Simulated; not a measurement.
# The stack of 1T-GeClI under 1T-ZrS2, shifted by a third of the diagonal between two gates, part 3 of 3

How do the bands of the stack of 1T-GeClI under 1T-ZrS2, shifted by a third of the diagonal follow a displacement field between two gates?

Plane-wave DFT, PBEsol-D3(BJ), built-in PAW (the session's first sound run).

So far, gap along the path (eV): step 3 (gated layer, displacement field 0) 1.05; step 4 (displacement field 0.543 V/nm) 1.10; step 5 (displacement field 1.09 V/nm) 1.15; step 6 (displacement field 2.17 V/nm) 1.25.

## Step 7: Gated layer, displacement field 4.34 V/nm

File input.yaml:

```yaml
crystal:
  lattice:
    - [3.7340625093, 0.0, 0.0]
    - [-1.8670312546, 3.2337929923, 0.0]
    - [0.0, 0.0, 47.5169161801]
  atoms:
    - { symbol: I, position: [0.6666666667, 0.3333333333, 0.4051188829] }
    - { symbol: Ge, position: [0.0, 0.0, 0.4458157645] }
    - { symbol: Cl, position: [0.3333333333, 0.6666666667, 0.4772357788] }
    - { symbol: S, position: [0.0, 0.0, 0.5362949706] }
    - { symbol: Zr, position: [0.3333333333, 0.6666666667, 0.565531705] }
    - { symbol: S, position: [0.6666666667, 0.3333333333, 0.5948811171] }
  periodic: [true, true, false]
  symmetry: { detect: true }
kpoints:
  mp_grid: { grid: [24, 24, 1] }
  band_path:
    path: [[0, 0, 0], [0.5, 0, 0], [0.33333333, 0.33333333, 0], [0, 0, 0]]
    npoints: 16
hamiltonian:
  xc: pbesol
  dispersion: d3bj
scf:
  occupations: { method: fermi_dirac, width: 0.05 }
  convergence: { dr2_threshold: 1.0e-10 }
output:
  forces: true
  eigenvalues: true
  dos: { projected: true, e_range: [-3, 3], de: 0.01 }
  write_potential: true
  write_density: true
  volumetric_format: npy
  elf: true
external_charges:
  - { charge: 0, barrier: 10, axis: 3, height: 31.267, sigma: 0.25 }
  - { charge: -0.02898, axis: 3, height: 32.767, sigma: 0.5 }
  - { charge: 0, barrier: 10, axis: 3, height: 16.25, sigma: 0.25 }
  - { charge: 0.02898, axis: 3, height: 14.75, sigma: 0.5 }
```

The run is started by

```bash
dft run input.yaml --threads 4 --pin off --max-ram 6144MiB --backend cpu --events-out ev --progress --plain --runs-dir out
```

Numbers of over 12 decimals in the logs are rounded to 6 here.

Output:

```text
[...]
Crystal: 6 atoms, lattice volume = 573.776 Å³
Basis set: ecut = 420 eV, 11307 PW (Γ), exchange–correlation on 50×50×640 points (8 copies of the dense FFT grid, shifted against one another)
Bands: 38, of which v1, the nominal top of the filled ones, is band 31 counted from 1 (30 counted from 0)
Symmetry: 6 space group operations
[...]
k-points: 61 of 576 (time reversal used)
[...]
--- Band table (eV; the first three rows and the last of 61) ---
  k-point 0: bands = [... 27 lower, -6.2648, -6.0461, -5.8635, -5.8635, -4.2025, -4.2025, -3.2610, -2.9430, ... 3 higher]
  k-point 1: bands = [... 27 lower, -6.2917, -6.0298, -5.9491, -5.9202, -4.1671, -4.1340, -3.1916, -2.8955, ... 3 higher]
  k-point 2: bands = [... 27 lower, -6.3681, -6.3218, -6.0633, -5.9172, -4.1085, -3.9566, -3.0830, -2.8034, ... 3 higher]
  k-point 60: bands = [... 27 lower, -7.6620, -7.4136, -7.1964, -6.7579, -3.6595, -3.0515, -2.6754, -2.6528, ... 3 higher]
[key lines of the parts left out:]
SCF converged after 15 iterations
Free energy (F): -18652.285690 eV
Fermi energy:    -5.160100 eV
```

Wall time 2 min (4 threads of AMD EPYC 7R43, shared host); peak memory 1.7 GiB; 7.6 min of CPU time.

Running mean over a fixed 2.5 Å (it still follows the layers) of the planar mean; beyond a gate it holds the 10 eV model barrier. The electron's electrostatic potential energy less the Fermi level by z:

```
z (Å)  electron's electrostatic potential energy less the Fermi level (eV)
  5.0                                                                 12.9
  7.5                                                                 12.9
 10.0                                                                 12.9
 12.5                                                                 12.9
 15.0                                                                 12.7
 17.5                                                                 2.87
 20.0                                                                -3.87
 22.5                                                                -3.13
 25.0                                                               -0.975
 27.5                                                                -7.96
 30.0                                                                 5.59
 32.5                                                                 16.7
 35.0                                                                 17.4
 37.5                                                                 17.4
 40.0                                                                 17.4
 42.5                                                                 17.4
```

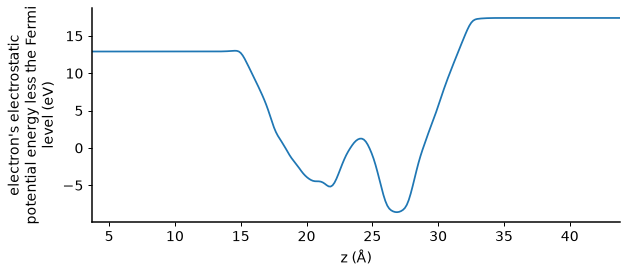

Electron's electrostatic potential energy less the Fermi level against z.

The gap, the smaller of path and mesh, is 1.376 eV.

## Step 8: The series together

This step: plane-wave DFT, PBEsol-D3(BJ), built-in PAW; response to a displacement field between two gates.

The potential behind each gate is read from every run and counted from the uncharged case.

This step gave:

- electrostatic distance between the gates: 8.143 Å
- geometric distance between the gates: 18.02 Å

Electron's potential behind the upper gate less behind the lower, less the value without field. Step of the electron's potential energy between the gates against displacement field D/eps0:

```
displacement field D/eps0 (V/nm)  step of the electron's potential energy between the gates (eV)
                            0.00                                                               0
                            0.54                                                           0.441
                            1.09                                                           0.883
                            2.17                                                            1.77
                            4.34                                                            3.54
```

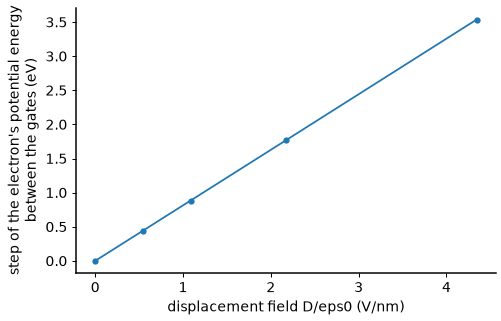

Step of the electron's potential energy between the gates against displacement field D/eps0.

The smaller of the gaps on the path and on the k-mesh, counted as 0 under 0.03 eV. Gap against displacement field D/eps0:

```
displacement field D/eps0 (V/nm)  gap (eV)
                            0.00      1.05
                            0.54      1.10
                            1.09      1.15
                            2.17      1.25
                            4.34      1.38
```

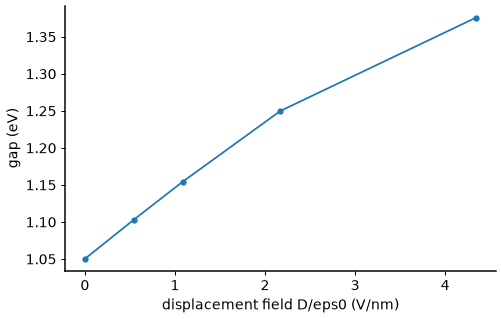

Gap against displacement field D/eps0.

By hand: 4.34 V/nm over the 18.02 Å between the sheets would give 7.82 V in vacuum; the run has 3.54 V, as over 8.14 Å.

## Step 9: Varying the input

This step: plane-wave DFT, PBEsol-D3(BJ), built-in PAW, but for the change named below.

A run with a changed input: it repeats the earlier run at 0.543 V/nm with hamiltonian.pseudopotentials to kind: nc, accuracy: standard.

input.yaml, the sections that differ from step 7:

```yaml
hamiltonian:
  xc: pbesol
  dispersion: d3bj
  pseudopotentials: { kind: nc, accuracy: standard }
output:
  forces: true
  eigenvalues: true
  write_potential: true
  write_density: true
  volumetric_format: npy
external_charges:
  - { charge: 0, barrier: 10, axis: 3, height: 31.267, sigma: 0.25 }
  - { charge: -0.003623, axis: 3, height: 32.767, sigma: 0.5 }
  - { charge: 0, barrier: 10, axis: 3, height: 16.25, sigma: 0.25 }
  - { charge: 0.003623, axis: 3, height: 14.75, sigma: 0.5 }
# crystal, kpoints, scf: as in step 7
```

Output:

```text
[...]
Crystal: 6 atoms, lattice volume = 573.776 Å³
Basis set: ecut = 1061.244064 eV, 44917 PW (Γ), exchange–correlation on 80×80×1024 points (8 copies of the dense FFT grid, shifted against one another)
Bands: 32, of which v1, the nominal top of the filled ones, is band 26 counted from 1 (25 counted from 0)
Symmetry: 6 space group operations
[...]
k-points: 61 of 576 (time reversal used)
[...]
SCF iter   1: F=—  HF=-5209.645284 eV  |F-HF|=—  |Δ(HF+E_count)|=         —  Δρ=1.85e-2  dr2=3.76e0  ethr=3.10e-3  ⟨swp⟩=21.7  Hψ=19792  notcnv=0  defer=1
[...]
SCF iter  16: F=-5208.601263 eV  HF=-5208.601263 eV  |F-HF|=1.89e-10  |Δ(HF+E_count)|=  4.37e-11  Δρ=3.13e-8  dr2=2.21e-11  ethr=1.00e-12  ⟨swp⟩=26.8  Hψ=21294  notcnv=0
SCF 1 converged in 16 iterations: F = -5208.601263 eV  dr2 = 2.21e-11
[...]
WARN: The output density's exchange-correlation potential varies sharply where the density is thin. Do not read a vacuum level from v_tot or v_xc, or from such a field of the output density. On a cell that repeats whose density bears no net charge and no dipole along the vacuum's axis use v_es (v_loc + v_h of the components); under efield.dipole_correction with no amplitude use v_es + v_field, which holds any externa [...]
SCF converged after 16 iterations
Free energy (F): -5208.601263 eV
[...]
Internal energy: -5208.601260 eV  (E = F + TS)
E sigma→0 (E₀):  -5208.601261 eV
Entropy (-TS):   -0.000002 eV (-0.000 meV/atom)
Fermi energy:    -5.182930 eV
[...]
--- Forces (eV/Å), atoms and charges each counted from 1 ---
  atom   1  I      0.00000000     0.00000000     0.04081537
  atom   2  Ge     0.00000000     0.00000000     0.01553577
  atom   3  Cl     0.00000000    -0.00000000    -0.01093013
  atom   4  S      0.00000000     0.00000000    -0.02058937
  atom   5  Zr    -0.00000000     0.00000000     0.02184066
  atom   6  S      0.00000000    -0.00000000    -0.01925078
  external charge   1     0.00000000     0.00000000     0.01835665
  external charge   2     0.00000000     0.00000000    -0.00009855
  external charge   3     0.00000000     0.00000000    -0.04577793
  external charge   4     0.00000000     0.00000000     0.00009779
  max |Σ_I F_I| component, the external charges' with the atoms': 5.09e-7 eV/Å
--- Band table (eV; the first three rows and the last of 61) ---
  k-point 0: bands = [... 22 lower, -6.0253, -6.0007, -5.9558, -5.9558, -4.3656, -4.3656, -3.2544, -2.8333, ... 2 higher]
  k-point 1: bands = [... 22 lower, -6.1447, -6.0823, -5.9827, -5.8618, -4.3299, -4.2969, -3.2212, -2.7502, ... 2 higher]
  k-point 2: bands = [... 22 lower, -6.4240, -6.2261, -6.0592, -5.7989, -4.2710, -4.1193, -3.1421, -2.6324, ... 2 higher]
  k-point 60: bands = [... 22 lower, -7.7457, -7.6234, -7.3450, -6.5190, -3.8089, -2.8177, -2.8085, -2.7785, ... 2 higher]
```

It took 6.5 min on 4 threads; peak memory 3.8 GiB; 25 min of CPU time.

This step gave:

- gap along the path: 1.100 eV
- smallest direct gap along the path: 1.527 eV
- gap, the smaller of path and mesh: 1.100 eV
- potential beyond the upper barrier and gate, less the barrier, from the Fermi level: 5.883 eV

The electronic bands at the labelled points (eV, zero at the Fermi level of the run, which the smearing sets inside the gap):

```
point  band 23  band 24  band 25  band 26  band 27  band 28  band 29  band 30
    Γ    -0.84    -0.82    -0.77    -0.77     0.82     0.82     1.93     2.35
    M    -2.05    -1.92    -1.80    -1.70     0.53     2.41     2.41     2.59
    K    -2.56    -2.44    -2.16    -1.34     1.37     2.37     2.37     2.40
    Γ    -0.84    -0.82    -0.77    -0.77     0.82     0.82     1.93     2.35
```

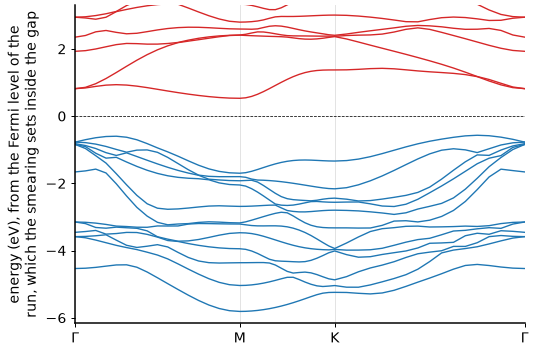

Electronic bands along the path; lines of filled and empty bands in two colours.

```
                                                                                quantity  this run  earlier run  difference
                                                                 gap along the path (eV)     1.100        1.103     -0.0033
                                                 smallest direct gap along the path (eV)     1.527        1.529     -0.0019
potential beyond the upper barrier and gate, less the barrier, from the Fermi level (eV)     5.883        5.882      9.0e-4
```

Nothing in the table moves by 0.01 in its unit.

## Step 10: The same run with other settings

This step: plane-wave DFT, PBEsol-D3(BJ), built-in PAW.

Another changed input: it repeats the earlier run at 0.543 V/nm with kpoints.mp_grid.grid from [24, 24, 1] to [12, 12, 1] and basis.ecutrho_ratio to 4.

Edit input.yaml of step 9 so:

```diff
@@ -15,3 +15,3 @@
 kpoints:
-  mp_grid: { grid: [24, 24, 1] }
+  mp_grid: { grid: [12, 12, 1] }
   band_path:
@@ -22,3 +22,2 @@
   dispersion: d3bj
-  pseudopotentials: { kind: nc, accuracy: standard }
 scf:
@@ -37 +36,3 @@
   - { charge: 0.003623, axis: 3, height: 14.75, sigma: 0.5 }
+basis:
+  ecutrho_ratio: 4
```

Output:

```text
[...]
Crystal: 6 atoms, lattice volume = 573.776 Å³
Basis set: ecut = 420 eV, 11307 PW (Γ), exchange–correlation on 50×50×640 points (8 copies of the dense FFT grid, shifted against one another)
Bands: 38, of which v1, the nominal top of the filled ones, is band 31 counted from 1 (30 counted from 0)
Symmetry: 6 space group operations
[...]
k-points: 19 of 144 (time reversal used)
[...]
SCF iter   1: F=—  HF=-18653.391909 eV  |F-HF|=—  |Δ(HF+E_count)|=         —  Δρ=1.84e-2  dr2=3.67e0  ethr=3.10e-3  ⟨swp⟩=18.1  Hψ=5433  notcnv=0
[...]
SCF iter  17: F=-18652.356886 eV  HF=-18652.356886 eV  |F-HF|=1.46e-10  |Δ(HF+E_count)|=  2.00e-10  Δρ=4.94e-8  dr2=4.62e-11  ethr=1.00e-12  ⟨swp⟩=23.5  Hψ=6453  notcnv=0
SCF 1 converged in 17 iterations: F = -18652.356886 eV  dr2 = 4.62e-11
[...]
SCF converged after 17 iterations
Free energy (F): -18652.356886 eV
[...]
Internal energy: -18652.356884 eV  (E = F + TS)
E sigma→0 (E₀):  -18652.356885 eV
Entropy (-TS):   -0.000002 eV (-0.000 meV/atom)
Fermi energy:    -5.186774 eV
[...]
--- Forces (eV/Å), atoms and charges each counted from 1 ---
  atom   1  I      0.00000000     0.00000000     0.03267640
  atom   2  Ge     0.00000000     0.00000000     0.02645700
  atom   3  Cl    -0.00000000    -0.00000000    -0.01433577
  atom   4  S      0.00000000     0.00000000    -0.01126940
  atom   5  Zr     0.00000000     0.00000000     0.02198247
  atom   6  S      0.00000000    -0.00000000    -0.02814760
  external charge   1     0.00000000     0.00000000     0.01839951
  external charge   2     0.00000000     0.00000000    -0.00009855
  external charge   3     0.00000000     0.00000000    -0.04576351
  external charge   4     0.00000000     0.00000000     0.00009778
  max |Σ_I F_I| component, the external charges' with the atoms': 1.67e-6 eV/Å
--- Band table (eV; the first three rows and the last of 19) ---
  k-point 0: bands = [... 27 lower, -6.0268, -6.0010, -5.9558, -5.9558, -4.3643, -4.3643, -3.2503, -2.8300, ... 3 higher]
  k-point 1: bands = [... 27 lower, -6.4251, -6.2269, -6.0592, -5.7997, -4.2700, -4.1185, -3.1388, -2.6309, ... 3 higher]
  k-point 2: bands = [... 27 lower, -6.5927, -6.3112, -6.2312, -5.8312, -4.2664, -3.6378, -3.0184, -2.7329, ... 3 higher]
  k-point 18: bands = [... 27 lower, -7.7421, -7.6192, -7.3422, -6.5181, -3.8087, -2.8165, -2.8074, -2.7784, ... 3 higher]
```

The job ended after 47 s (4 threads; peak memory 1.3 GiB).

```
                                                                                quantity  this run  earlier run  difference
                                                                 gap along the path (eV)     1.103        1.103     -4.0e-5
                                                 smallest direct gap along the path (eV)     1.529        1.529     -5.4e-5
potential beyond the upper barrier and gate, less the barrier, from the Fermi level (eV)     5.887        5.882      0.0050
```

Nothing in the table moves by 0.01 in its unit. The run took 17 SCF cycles against 16.

The change did no harm here.

## Step 11: Outcome

| Property | Result |
| --- | --- |
| gap with uncharged gates | 1.05 eV |
| electrostatic distance between the gates | 8.14 Å |
| geometric distance between the gates | 18.0 Å |
| gap at 4.34 V/nm | 1.38 eV |

In words: The gap goes from 1.05 to 1.38 eV at 4.3 V/nm. The layers screen the field: the voltage is that of a vacuum gap 9.9 Å narrower than the real distance. The gates are charged sheets behind model barriers, not atoms. Gaps are the smaller of those on the path and on the mesh; band edges between these points would make them smaller still. Spin-orbit coupling is left out, which matters for the bands of elements this heavy. With this functional, D3(BJ) tends to leave the relaxed cell short of measured lattice constants, by some per cent.

[Logs are printed without paths, hosts, clocks, repeated set-up lines and the standing remarks that a program may print on its own settings, such as how far it seeks lower states.]

[Hosts, paths, dates, database ids (printed as entryN), source tags and the programs' standing remarks are cut or masked in the printed files.]

[Maps of the electrostatic potential energy from the program leave out the sawtooth potential of an applied field or a dipole correction, so their vacuum need not be flat; planar profiles and work functions include it.]
